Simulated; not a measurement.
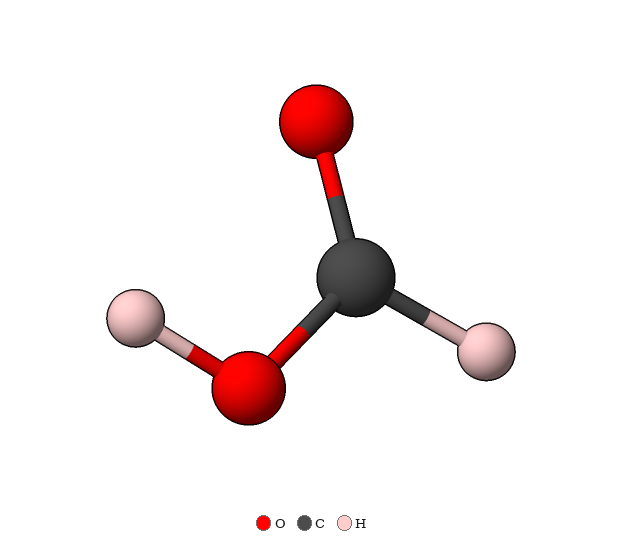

Computed geometry: PBE0-D4/def2-TZVP optimisation. No frequency run is at hand to confirm it as a minimum. Level of theory: RKS PBE0-D4/def2-TZVPPD.

Computed properties:

The species is CH2O2.
- HOMO energy (Kohn–Sham orbital): −8.61 eV
- LUMO energy (Kohn–Sham orbital): −0.27 eV
- HOMO–LUMO gap: 8.34 eV

Run time: the PBE0-D4/def2-TZVPPD run behind this (5 atoms in its input) took 0.3 s on 4 threads of AMD EPYC 9R45. The host was shared with other jobs. The program was a development build.
